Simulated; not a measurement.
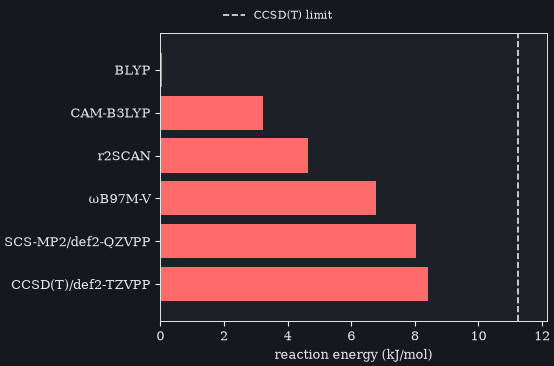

Electronic reaction energy of CH₅BFN (NBCF) + HF (F) → CH₃BF₂ (FBCF) + NH₃ (N) (SMILES in brackets) at several levels (functionals in def2-TZVPP unless a basis is named), isolated molecules at PBE0-D4 triple-zeta geometries, minima by their frequencies, no zero-point or thermal terms. The line is frozen-core CCSD(T) at the basis limit (MP2 extrapolated from triple and quadruple zeta, plus CCSD(T) less MP2 in a smaller set). No dispersion term is added to BLYP, CAM-B3LYP and r2SCAN. The distance of SCS-MP2/def2-QZVPP and CCSD(T)/def2-TZVPP to the limit includes basis error.

What range do the values span, the line included?

From 0.1 kJ/mol (BLYP) to 11.2 kJ/mol (CCSD(T) limit).

What do zero-point energy and temperature add?

Zero-point change −1.6 kJ/mol; at 298.15 K and 1 bar the CCSD(T) limit plus thermal terms gives an enthalpy of reaction of 10.1 and a free energy of 5.3 kJ/mol (harmonic PBE0-D4 modes, ideal gas).

Caveats: one conformer of each flexible molecule.
